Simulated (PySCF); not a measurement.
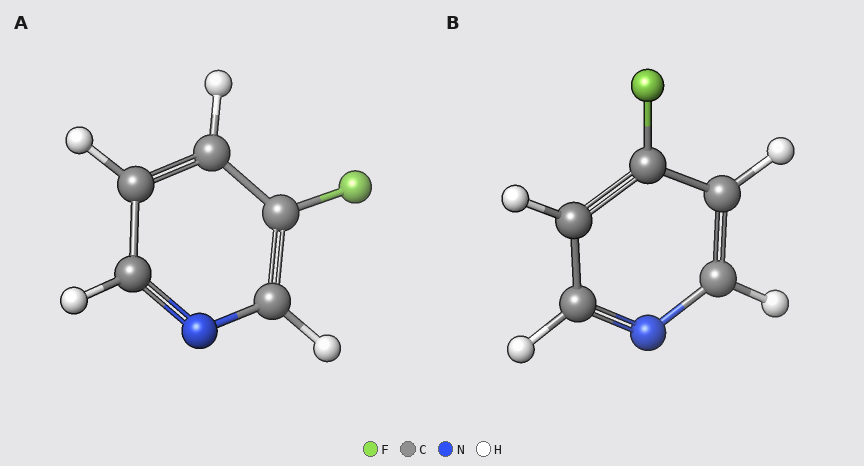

2 stationary structures of one formula. Geometries: PBE0-D3(BJ)/def2-SVP. Electronic energies: PBE0-D3(BJ)/def2-SVP (PySCF 2.14.0), without zero-point energy. No frequency run is at hand to confirm each as a minimum.

### Are they conformers, stereoisomers or constitutional isomers?

They are constitutional isomers of C5H4FN: A `Fc1cccnc1`, B `Fc1ccncc1`.

### Which is lowest in energy, and by how much?

B is lowest; A lies 2.0 kcal/mol above it.

Time and hardware: of two timed runs behind this (PBE0-D3(BJ)/def2-SVP geometry optimisation; inputs of 11 atoms), the shorter took 27 s of wall time and the longer 31 s, on one thread (processor not recorded).
